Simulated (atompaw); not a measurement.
## Run report: Pr, pseudopotential generation

- system: praseodymium (Pr, Z = 59), core [Kr] 4d10, reference valence 4f3 5s2 5p6 5d0 6s2 6p0, valence charge 13.
- method: PAW (atompaw) potential, PBE, scalar-relativistic, made with atompaw 4.2.0.5

## Key numbers

- outcome: generated
- cutoffs needed: 60 Ry and 90 Ry (the cutoffs, on a coarse ladder, from which the occupation-weighted sum of valence levels, in a spherical-Bessel basis at the reference potential, stays within 10 and 1 mRy of its value at 400 Ry); ghost states and empty shells don't enter this sum
- ghost test: no ghost state below the valence levels in the s, p, d, f channels (spherical-Bessel basis up to 400 Ry, 20 bohr box)
- lowest eigenvalue of the overlap operator S in a Bessel basis (separate test): 0.62 (p channel)
- overlap eigenvalues printed by atompaw (projector basis): 0.0391, 0.439, 0.697, 0.873, 30.4, 30.7, 256, 701
- share of each valence orbital outside the PAW sphere: 5s 1 %, 6s 85 %, 5p 4 %, 6p 96 %, 5d 49 %, 4f 4 %
- range over which the phases arctan(r u′/u) at the test radius agree within 0.05 rad (a looser test near the poles than one of phase shifts): s: up to about 3.9 Ry; p: over the whole range computed; d: over the whole range computed; f: over the whole range computed
- valence energy, all-electron and PAW: −507.8934 and −507.8934 Ry
- hardware: 1 CPU thread, shared host
- wall time: 70 s

## Input
```
Pr 59
GGA-PBE scalarrelativistic loggrid 2001 logderivrange -5 5 251
6 6 5 4 0 0
6 1 0
5 2 0
4 3 3
0 0 0
c
c
c
c
v
v
c
c
c
v
v
c
c
v
v
3
3.00 2.60 2.45 2.30
n
n
y
0.55
n
y
2.7
n
custom polynom vanderbiltortho besselshape
bessel
2.34
2.90
2.30
3.00
3.00
3.00
1.60
1.60
```

The lines that ask for output files, and the closing END, are left off the end of the input.

Launched with:
```bash
atompaw < Pr.input > Pr.log
```

## The program's output
```
 Completed calculations for Pr (AE)

 Exchange-correlation type: GGA, Perdew-Burke-Ernzerhof

 Radial integration grid is logarithmic
 r0 =   1.1407368E-04 h =   6.7303470E-03   n =      2001 rmax =   8.0000000E+01

 Scalar relativistic calculation

 AEatom converged in  99 iterations
   nz     =  59.00
   delta  =       6.109333534548E-16

 All Electron Orbital energies:
  n  l      occupancy      energy
  1  0      2.0000000E+00 -3.0735353E+03
  2  0      2.0000000E+00 -4.9445354E+02
  3  0      2.0000000E+00 -1.0667456E+02
  4  0      2.0000000E+00 -2.1203752E+01
  5  0      2.0000000E+00 -2.8685294E+00
  6  0      2.0000000E+00 -2.5449263E-01
  2  1      6.0000000E+00 -4.4240115E+02
  3  1      6.0000000E+00 -9.0190766E+01
  4  1      6.0000000E+00 -1.5819602E+01
  5  1      6.0000000E+00 -1.5783161E+00
  6  1      0.0000000E+00 -9.1525607E-02
  3  2      1.0000000E+01 -6.7059489E+01
  4  2      1.0000000E+01 -8.1220827E+00
  5  2      0.0000000E+00 -1.4878153E-01
  4  3      3.0000000E+00 -9.2037858E-02

 Total energy
   Total                    :   -18474.66115849297057

 ---
 Completed calculations for Pr (SC)

 Exchange-correlation type: GGA, Perdew-Burke-Ernzerhof

 Radial integration grid is logarithmic
 r0 =   1.1407368E-04 h =   6.7303470E-03   n =      2001 rmax =   8.0000000E+01

 Scalar relativistic calculation

 SCatom converged in   4 iterations
   nz     =  59.00
   delta  =       1.734892201675E-15

 Valence Electron Orbital energies:
  n  l      occupancy      energy
   5  0      2.0000000E+00 -2.8685294E+00
   6  0      2.0000000E+00 -2.5449263E-01
   5  1      6.0000000E+00 -1.5783161E+00
   6  1      0.0000000E+00 -9.1525607E-02
   5  2      0.0000000E+00 -1.4878153E-01
   4  3      3.0000000E+00 -9.2037860E-02

 Total energy
   Total                    :   -18474.66115850120696
   Valence                  :     -507.89335645027700

 PAW parameters:
       lmax =            3
         rc =    3.0171456802732606
        irc =         1514
   rc_shape =    2.6018886280321869
    rc_vloc =    2.4654944487451083
    rc_core =    2.3050115413727852
   Vloc: truncated form - Vps(r)=A.sin(qr)/r for r<rc
   Projector type: polynomial pseudization + Vanderbilt ortho.
   Bessel compensation charge shape zeroed at   2.6019E+00

 Number of basis functions     8
 No.   n  nodes  l      Energy         Cp coeff         Occ
  1    5    4    0   -0.2868529E+01 -0.2756895E+00  0.2000000E+01
  2    6    5    0   -0.2544926E+00  0.2544561E+02  0.2000000E+01
  3    5    3    1   -0.1578316E+01  0.9869585E+00  0.6000000E+01
  4    6    4    1   -0.9152561E-01  0.8932237E+02  0.0000000E+00
  5    5    2    2   -0.1487815E+00  0.4405564E+03  0.0000000E+00
  6  999    3    2    0.5500000E+00  0.3436124E+01  0.0000000E+00
  7    4    0    3   -0.9203786E-01 -0.3501145E+00  0.3000000E+01
  8  999    1    3    0.2700000E+01 -0.4945801E+00  0.0000000E+00

 Eigenvalues of overlap operator (in the basis of projectors):
    1        3.91298540E-02
    2        4.38920628E-01
    3        6.96982470E-01
    4        8.72616901E-01
    5        3.03707619E+01
    6        3.07118871E+01
    7        2.55744590E+02
    8        7.01457498E+02

 Orbital leakage outside PAW augmentation regions
   orb  is_core?  %out_of_sphere
   1 0    T           0.00
   2 0    T          -0.00
   3 0    T          -0.00
   4 0    T           0.00
   5 0    F           0.89
   6 0    F          84.78
   2 1    T           0.00
   3 1    T           0.00
   4 1    T           0.00
   5 1    F           4.08
   6 1    F          95.67
   3 2    T           0.00
   4 2    T           0.00
   5 2    F          49.07
   4 3    F           3.82

 Summary of PAW energies
   Total valence energy     :   -507.89335425824930
   Smooth energy            :     47.72240777035942
   One center               :   -555.61576202860874
   Smooth kinetic           :     28.98691763018871
   Vloc energy              :     19.68570416650240
   Smooth exch-corr         :    -11.73310498617749
   One-center xc            :   -419.76969948432935
```

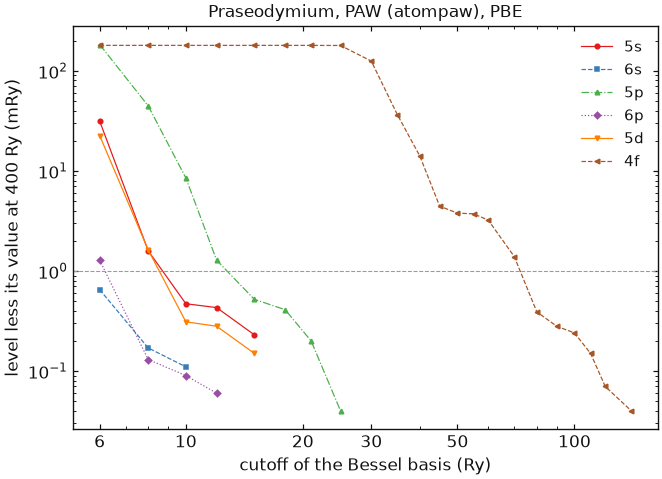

*The pseudo-atom Hamiltonian at the reference potential is diagonalised in spherical Bessel functions (20 bohr box) up to the cutoff. Curves: distance of each valence level from its value at 400 Ry.*

- Cutoffs from which each level stays within 1 mRy: 5s: 10 Ry; 6s: 6 Ry or less; 5p: 15 Ry; 6p: 8 Ry; 5d: 10 Ry; 4f: 80 Ry.
- Cutoffs for 10 and 1 mRy in the occupation-weighted sum of levels: 60 Ry and 90 Ry, on the ladder of cutoffs that was run.
- Hardest occupied shell: 4f: its level needs 80 Ry to come within 1 mRy, against 15 Ry for 5p.

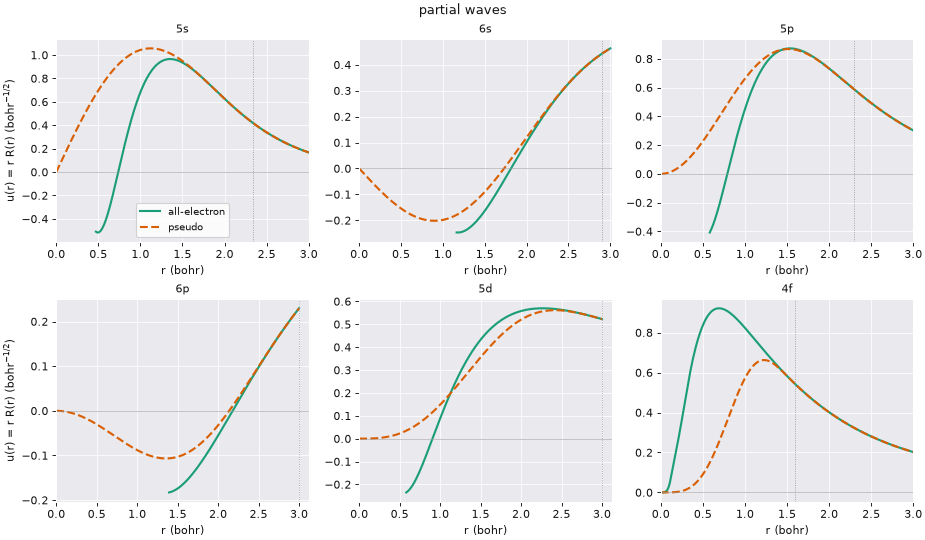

*Pseudo-waves (dashed) against the all-electron radial functions (solid). Dotted lines mark the matching radii. The innermost oscillations of some all-electron curves aren't drawn.*

Pseudo-waves: 5s has no node; 6s has a node at about 1.7 bohr; 5p has no node; 6p has a node at about 2.1 bohr; 5d has no node; 4f has no node. A node in 6s and 6p is allowed, since a lower shell of the same l is also in the valence.

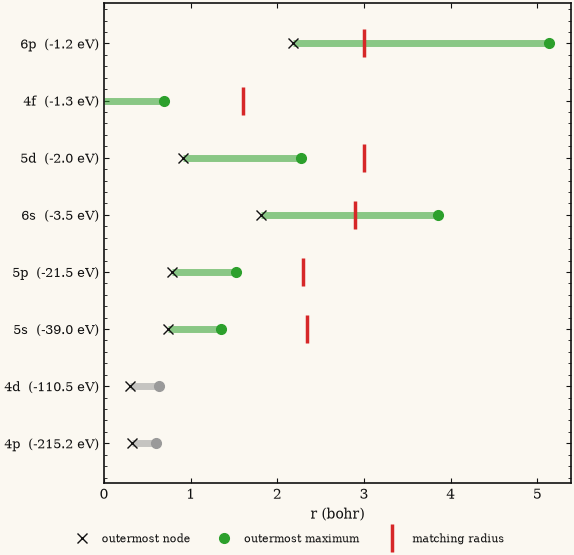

*Outer shells of the all-electron reference atom: each bar runs from the outermost node (or the nucleus) to the outermost maximum of u(r); the tick is the radius chosen for the pseudo-wave. Shells without a tick have no pseudo-wave of their own. Levels, nodes and maxima are from ld1.x, scalar-relativistic.*

- Radii against the shells: 5s: 2.34 bohr, outside the maximum; 5p: 2.30 bohr, outside the maximum; 6s: 2.90 bohr, between node and maximum; 5d: 3.00 bohr, outside the maximum; 4f: 1.60 bohr, outside the maximum; 6p: 3.00 bohr, between node and maximum.
